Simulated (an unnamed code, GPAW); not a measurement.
# Al chain with one Cu atom in line: current against bias, fitted and tested on a withheld row

System: Al chain with one Cu atom in line, 14 Al and 1 Cu in the cell. Cell as run: a = 9.000, b = 9.000, c = 35.848 Å, angles 90.0, 90.0, 90.0°, 15 atoms.

Method: unnamed-code plane waves; relaxation of the junction with the lead ends held; PAW set soft_1; GPAW LCAO, PAW setups; Landauer transmission from Green's functions with principal layers (ASE), zero bias (GPAW 26.7.0). Settings shared by all rows: DZP basis, PBE, grid spacing 0.2 Å, smearing width 0.1 eV, energies (-2, 2, 0.025) eV, broadening 0.0001 eV, 1×1×2 SCF mesh, 12 k-points along the leads, period 9.6 Å, temperature 300 K. The run had no spin polarisation, so a magnetic state, which chains and small molecules with open shells often have, wasn't tested. The currents use the zero-bias T(E) throughout, which holds only while the bias is small against the distance to the nearest feature.

Current through one cell, from the zero-bias transmission. not self-consistent under bias; the bias window is split evenly.

Results; the value marked ? is withheld:

| bias (V) | current (μA) |
| --- | --- |
| 0.1 | 7.87 |
| 0.2 | 15.74 |
| 0.5 | ? |
| 1 | 65.88 |
| 1.5 | 83.29 |
| 2 | 106.63 |

Q: What current should the row at bias = 0.5 V hold? Fit a suitable law to the other rows.

**Law.** With a transmission fixed at zero bias and a window split evenly, the current is odd in the bias: the first term is the conductance and the next ones follow the change of the transmission across the window. In symbols, I = c1 V + c3 V³ + c5 V⁵, with current in μA.

**Fit.** Least squares on 5 rows gives c1 = 79.3763, c3 = -15.8454 and c5 = 2.3325.

| bias (V) | computed | fit | computed − fit |
| --- | --- | --- | --- |
| 0.1 | 7.87 | 7.922 | -0.052 |
| 0.2 | 15.74 | 15.749 | -0.009 |
| 1 | 65.88 | 65.863 | 0.017 |
| 1.5 | 83.29 | 83.299 | -0.009 |
| 2 | 106.63 | 106.629 | 0.001 |

In this fit the linear term is a conductance of 1.02 G₀ (G₀ = 77.48 μS).

**Prediction.** At bias = 0.5 V the law predicts 37.780 μA. The computed value is 39.14 μA, 1.360 above the prediction (3.6 % of it). The row lies between fitted rows, so this is an interpolation. The miss is 54 times the rms residual of the fit, 0.025.

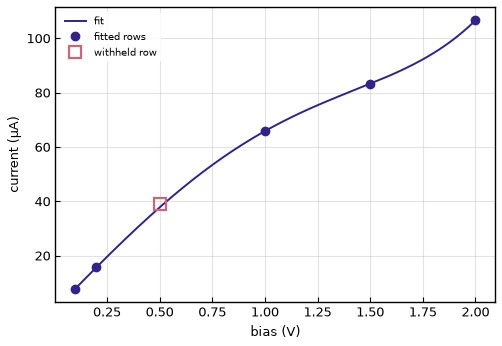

The rows, the fitted law and the withheld row.

Measured cost: 56 s on 1 thread of AMD EPYC 9R14 (Zen 4), shared host (GPAW, transmission, PBE, LCAO, Al14Cu, 15 atoms, k-mesh 1×1×2, basis dzp, transverse mesh 1×1).

[Hosts, paths, dates, database ids (printed as entryN), source tags and the programs' standing remarks are cut or masked in the printed files.]
